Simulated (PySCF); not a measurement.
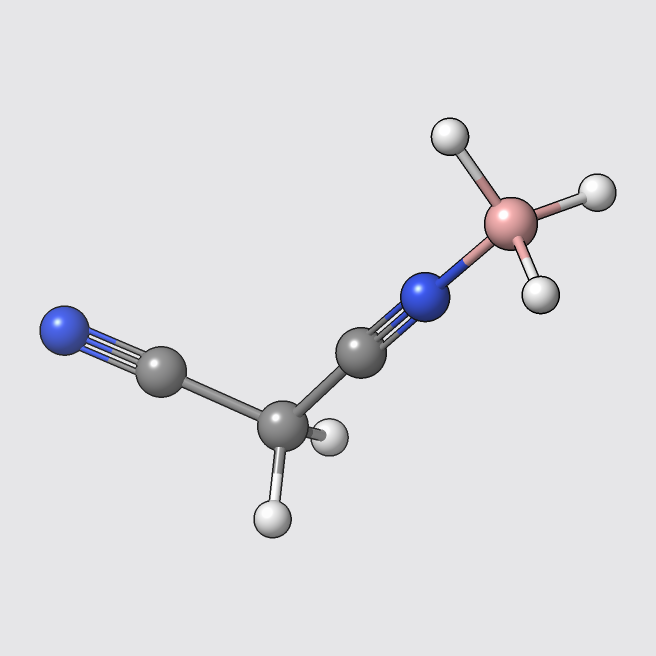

The picture shows a molecular structure as a ball-and-stick model. Colours: boron pink, nitrogen blue, carbon grey, hydrogen white.

The geometry was computed by an optimisation with PBE0-D3(BJ)/def2-SVP. No frequency run is at hand to confirm it as a minimum.

Count the atoms of each element.

C3H5BN2, 11 atoms: 3 carbon, 5 hydrogen, 1 boron and 2 nitrogen.

Does it have rings?

It has no ring.

Give a SMILES string for it.

[BH3-][N+]#CCC#N

How many bonds of each kind are drawn?

3 B–H, 2 C–N, 2 C–C, 2 C–H, 1 B–N.

Name some functional groups or characteristic bonds that it holds.

Among them: nitrile, B–H bond.

More results for the same structure follow; atom numbers are the same in all pictures, views and colours differ.

## Geometry

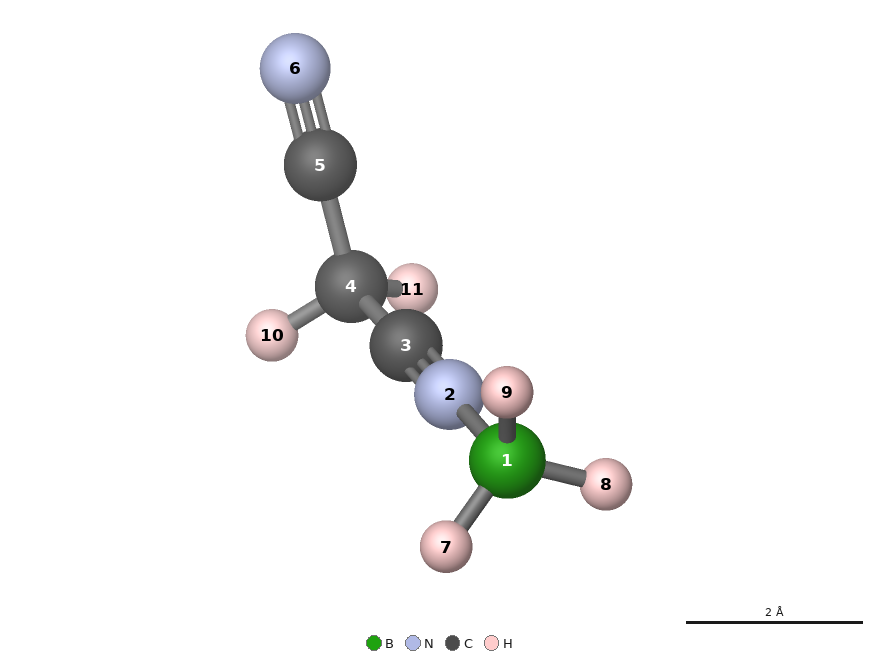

The atoms are numbered. No frequency run is at hand to confirm it as a minimum.

Estimate the angles N2–B1–H7, N2–B1–H8, N2–B1–H9, B1–N2–C3, N2–C3–C4, C3–C4–C5, C3–C4–H10, C3–C4–H11, C5–C4–H10, C5–C4–H11, C4–C5–N6.

```csv
angle,degrees
N2–B1–H7,105.5
N2–B1–H8,105.5
N2–B1–H9,105.6
B1–N2–C3,179.5
N2–C3–C4,178.3
C3–C4–C5,113.1
C3–C4–H10,108.9
C3–C4–H11,108.9
C5–C4–H10,109.4
C5–C4–H11,109.4
C4–C5–N6,178.9
```

## Electronic properties

No frequency run is at hand to confirm it as a minimum. Level of theory: B3LYP/pcJ-0, gas phase (PySCF 2.14.0).

Give the LUMO energy (Kohn–Sham orbital) at this level.

−1.79 eV.

Estimate the HOMO energy (Kohn–Sham orbital).

−7.99 eV.

Give the dipole moment at this level.

5.96 D.

## Spin–spin coupling

No frequency run is at hand to confirm it as a minimum. Method: B3LYP/pcJ-0 indirect spin-spin coupling, non-relativistic, gas phase (PySCF 2.14.0). Isotopes: 11B, 13C, 1H, 15N.

Give the spin–spin coupling constants of these pairs, with the number of bonds between them: B1/H8, B1/N2, C5/N6, N2/C4, N2/H9, N2/H11, N2/H10, N6/H10, N6/H11.

| pair | bonds apart | J (Hz) |
| --- | --- | --- |
| B1, H8 | 1 | 105.4 |
| B1, N2 | 1 | −4.2 |
| C5, N6 | 1 | 6.3 |
| N2, C4 | 2 | 2.0 |
| N2, H9 | 2 | 2.3 |
| N2, H11 | 3 | −1.7 |
| N2, H10 | 3 | −1.7 |
| N6, H10 | 3 | −0.7 |
| N6, H11 | 3 | −0.7 |

## Quadrupole coupling

No frequency run is at hand to confirm it as a minimum. Electric field gradients from the ground-state density, B3LYP/pcJ-0 (PySCF 2.14.0), non-relativistic apart from any core potentials.

Give the largest field-gradient component, the quadrupole coupling constant and the asymmetry for 11B at B1 (Q = 40.59 mb), 14N at N2 (Q = 20.44 mb), 14N at N6 (Q = 20.44 mb).

```csv
atom,V_zz (a.u.),e²qQ/h (MHz),η
B1,0.285,2.72,0.00
N2,−0.407,−1.95,0.18
N6,−1.006,−4.83,0.09
```

Wall-clock times with 11 atoms in the input: B3LYP/pcJ-0 indirect spin-spin coupling, 9.3 s; PBE0-D3(BJ)/def2-SVP geometry optimisation, 27 s. They ran on one thread of Arm Neoverse V2. The times give a sense of scale, and aren't a controlled comparison. The hosts were shared with other jobs, which can slow a run.
